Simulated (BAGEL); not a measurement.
**C2H5Al (AlH2(vinyl)) at B3LYP/6-31G(d) (density fitting with qzvpp-jkfit, spherical functions)**

Aim: the energy change on altering one bond length of C2H5Al (AlH2(vinyl)) at B3LYP/6-31G* (density fitting with qzvpp-jkfit, spherical functions), from 2 runs. 

The results are computed with BAGEL 1.2.2.

## Step 1: Starting point

C2H5Al: 8 atoms, total charge 0, spin state singlet. SMILES: `[H][Al]([H])[CH]=C`. Geometry: a GFN2-xTB relaxation, a rough one for these elements and not checked as a minimum.

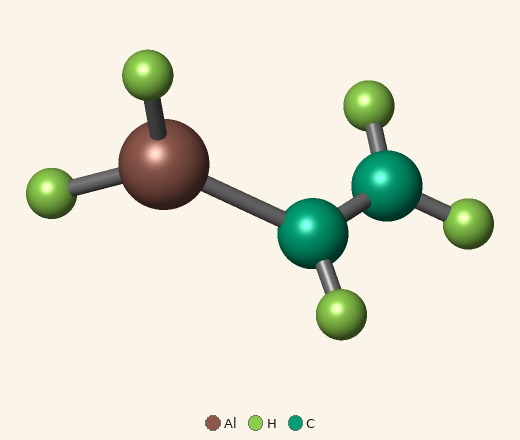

The structure, seen from a chosen angle (aluminium brown, hydrogen green, carbon teal).

## Step 2: The energy at B3LYP/6-31G(d) (density fitting with qzvpp-jkfit, spherical functions)

calc.json

```json
{ "bagel" : [

{
  "title" : "molecule",
  "basis" : "6-31gs.json",
  "df_basis" : "qzvpp-jkfit",
  "angstrom" : true,
  "geometry" : [
    { "atom" : "Al", "xyz" : [    0.757880,    1.243210,   -0.412700 ] },
    { "atom" : "H", "xyz" : [    2.305620,    1.330790,   -0.372710 ] },
    { "atom" : "H", "xyz" : [    0.067510,    2.631930,   -0.426090 ] },
    { "atom" : "C", "xyz" : [   -0.236320,   -0.470400,   -0.432500 ] },
    { "atom" : "C", "xyz" : [   -0.683170,   -1.072300,    0.678100 ] },
    { "atom" : "H", "xyz" : [   -0.464670,   -1.005660,   -1.362180 ] },
    { "atom" : "H", "xyz" : [   -0.522550,   -0.646370,    1.659470 ] },
    { "atom" : "H", "xyz" : [   -1.224290,   -2.011190,    0.668610 ] }
  ]
},
{
  "title" : "ks",
  "xc_func" : "b3lyp",
  "charge" : 0
},
{
  "title" : "print",
  "file" : "orbitals.molden",
  "orbitals" : true
}

]}
```

The basis set 6-31G* is read from a file made from the Basis Set Exchange's data (not shown).

The run is started by

```sh
$ BAGEL_NUM_THREADS=1 BAGEL calc.json > calc.out
```

The program printed:

```text
* using 1 threads per process

  ===============================================================
  ===============================================================

  *** Geometry ***

  { "atom" : "Al", "xyz" : [      1.432186,      2.349326,     -0.779890 ] },
  { "atom" : "H", "xyz" : [      4.356990,      2.514829,     -0.704320 ] },
  { "atom" : "H", "xyz" : [      0.127575,      4.973627,     -0.805193 ] },
  { "atom" : "C", "xyz" : [     -0.446580,     -0.888927,     -0.817307 ] },
  { "atom" : "C", "xyz" : [     -1.291004,     -2.026353,      1.281423 ] },
  { "atom" : "H", "xyz" : [     -0.878099,     -1.900422,     -2.574147 ] },
  { "atom" : "H", "xyz" : [     -0.987476,     -1.221462,      3.135944 ] },
  { "atom" : "H", "xyz" : [     -2.313573,     -3.800598,      1.263490 ] },

  Number of auxiliary basis functions:      368

  Since a DF basis is specified, we compute 2- and 3-index integrals:
    o Being stored without compression. Storage requirement is 0.009 GB

  Number of basis functions:       56
  Number of electrons      :       30

    * METHOD: MOLECULE                             0.11

  *** Kohn-Sham DFT ***

    * Removing 13129 points whose weight is below 1.00e-10
    * Grid points: 106119

  === Nuclear Repulsion ===
    83.0463275303

       - DIIS with orbital gradients will be used.

  === KS iteration (b3lyp / 6-31gs.json) ===
      0       -299.97783579          0.16365724           0.21
      1       -299.01865461          0.11296736           0.21
      2       -288.30339131          0.19520688           0.21
      3       -311.31891530          0.13060257           0.20
      4       -315.11227162          0.08863493           0.21
      5       -319.00454428          0.08355376           0.21
      6       -318.99860302          0.07786076           0.21
      7       -312.47261156          0.12278315           0.20
      8       -321.56607053          0.01039186           0.21
      9       -321.59428319          0.00417729           0.21
     10       -321.59740048          0.00321725           0.20
     11       -321.59903228          0.00190329           0.20
     12       -321.59993853          0.00038208           0.21
     13       -321.59997112          0.00002708           0.21
     14       -321.59997133          0.00000681           0.21
     15       -321.59997134          0.00000093           0.20
     16       -321.59997134          0.00000058           0.20
     17       -321.59997134          0.00000023           0.21
     18       -321.59997134          0.00000005           0.20
     19       -321.59997134          0.00000002           0.20
     20       -321.59997134          0.00000001           0.20
    * SCF iteration converged.

    * Permanent dipole moment:
           (    0.150996,     0.259485,     0.013158) a.u.

    * METHOD: KS                                   4.69

    * METHOD: PRINT                                0.01

  ===============================================================
```

It took 5.1 s on 1 thread of Arm Neoverse V2, shared host; peak memory 0.29 GiB.

## Step 3: The distorted shape at the same level

input.json

```json
{ "bagel" : [

{
  "title" : "molecule",
  "basis" : "6-31gs.json",
  "df_basis" : "qzvpp-jkfit",
  "angstrom" : true,
  "geometry" : [
    { "atom" : "Al", "xyz" : [    1.103078,    0.548824,   -0.406005 ] },
    { "atom" : "H", "xyz" : [    2.650818,    0.636404,   -0.366015 ] },
    { "atom" : "H", "xyz" : [    0.067510,    2.631930,   -0.426090 ] },
    { "atom" : "C", "xyz" : [    0.108878,   -1.164786,   -0.425805 ] },
    { "atom" : "C", "xyz" : [   -0.337972,   -1.766686,    0.684795 ] },
    { "atom" : "H", "xyz" : [   -0.119472,   -1.700046,   -1.355485 ] },
    { "atom" : "H", "xyz" : [   -0.177352,   -1.340756,    1.666165 ] },
    { "atom" : "H", "xyz" : [   -0.879092,   -2.705576,    0.675305 ] }
  ]
},
{
  "title" : "ks",
  "xc_func" : "b3lyp"
},
{
  "title" : "print",
  "file" : "orbitals.molden",
  "orbitals" : true
}

]}
```

The basis set 6-31G* is read from a file made from the Basis Set Exchange's data (not shown).

The run is started by

```sh
$ BAGEL_NUM_THREADS=1 BAGEL input.json > input.out
```

The program printed:

```text
* using 1 threads per process

  ===============================================================
  ===============================================================

  *** Geometry ***

  { "atom" : "Al", "xyz" : [      2.084515,      1.037127,     -0.767238 ] },
  { "atom" : "H", "xyz" : [      5.009320,      1.202629,     -0.691668 ] },
  { "atom" : "H", "xyz" : [      0.127575,      4.973627,     -0.805193 ] },
  { "atom" : "C", "xyz" : [      0.205750,     -2.201127,     -0.804655 ] },
  { "atom" : "C", "xyz" : [     -0.638675,     -3.338553,      1.294075 ] },
  { "atom" : "H", "xyz" : [     -0.225769,     -3.212621,     -2.561495 ] },
  { "atom" : "H", "xyz" : [     -0.335147,     -2.533662,      3.148596 ] },
  { "atom" : "H", "xyz" : [     -1.661243,     -5.112798,      1.276142 ] },

  Number of auxiliary basis functions:      368

  Since a DF basis is specified, we compute 2- and 3-index integrals:
    o Being stored without compression. Storage requirement is 0.009 GB

  Number of basis functions:       56
  Number of electrons      :       30

    * METHOD: MOLECULE                             0.11

  *** Kohn-Sham DFT ***

    * Removing 12633 points whose weight is below 1.00e-10
    * Grid points: 106615

  === Nuclear Repulsion ===
    81.1852925888

       - DIIS with orbital gradients will be used.

  === KS iteration (b3lyp / 6-31gs.json) ===
      0       -300.13208543          0.16292020           0.21
      1       -301.35663074          0.10752063           0.21
      2       -302.50479153          0.17382901           0.20
      3       -313.74233674          0.10375107           0.20
      4       -317.71363913          0.09270618           0.21
      5       -318.80297867          0.07914551           0.21
      6       -318.50668137          0.08334361           0.21
      7       -315.29214955          0.09948210           0.20
      8       -321.46528366          0.01516068           0.20
      9       -321.50228827          0.01331276           0.20
     10       -321.53813162          0.00527079           0.21
     11       -321.54430573          0.00075217           0.21
     12       -321.54451830          0.00025394           0.20
     13       -321.54454562          0.00010814           0.21
     14       -321.54454858          0.00002381           0.21
     15       -321.54454872          0.00000536           0.20
     16       -321.54454872          0.00000272           0.20
     17       -321.54454873          0.00000056           0.20
     18       -321.54454873          0.00000013           0.21
     19       -321.54454873          0.00000005           0.21
     20       -321.54454873          0.00000001           0.21
    * SCF iteration converged.

    * Permanent dipole moment:
           (   -0.119343,     0.906561,    -0.031830) a.u.

    * METHOD: KS                                   4.68

    * METHOD: PRINT                                0.01

  ===============================================================
```

It took 5.1 s on 1 thread of Arm Neoverse V2, shared host; peak memory 0.29 GiB.

## Step 4: Results

Level: B3LYP/6-31G* (density fitting with qzvpp-jkfit, spherical functions).

| quantity | value |
| --- | --- |
| first shape: total energy | -321.59997 Eh |
| first shape: dipole moment | 0.76 D |
| first shape: HOMO energy | -7.21 eV |
| first shape: LUMO energy | -1.63 eV |
| first shape: HOMO–LUMO gap | 5.58 eV |
| distorted shape: total energy | -321.54455 Eh |
| distorted shape: dipole moment | 2.33 D |
| distorted shape: HOMO energy | -6.67 eV |
| distorted shape: LUMO energy | -1.93 eV |
| distorted shape: HOMO–LUMO gap | 4.74 eV |
| energy change with the Al1–H3 bond stretched from 1.551 to 2.326 Å | 1.508 eV |

With the Al1–H3 bond stretched from 1.551 to 2.326 Å the energy rises by 1.51 eV (146 kJ/mol). The first shape isn't relaxed at this level, so the change isn't measured from a minimum.
